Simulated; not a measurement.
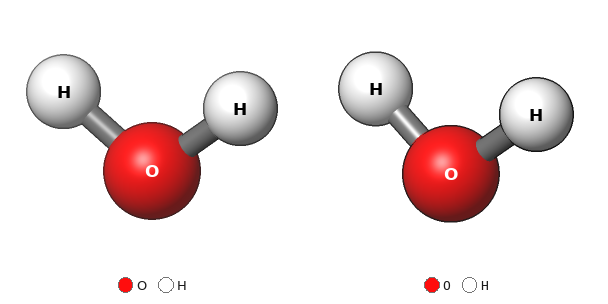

Figure made from data computed with an electronic-structure code.

Two views of one molecule.

Identify the structure.

Formula H₂O. The point group is C2v. Coordination: 1 O bent.

Timing: the PBE0-D4/def2-TZVP relaxation behind this (3 atoms in its input) needed 0.65 s of wall time on 4 threads of Arm Neoverse V1. The host was shared, and the program was a development build.
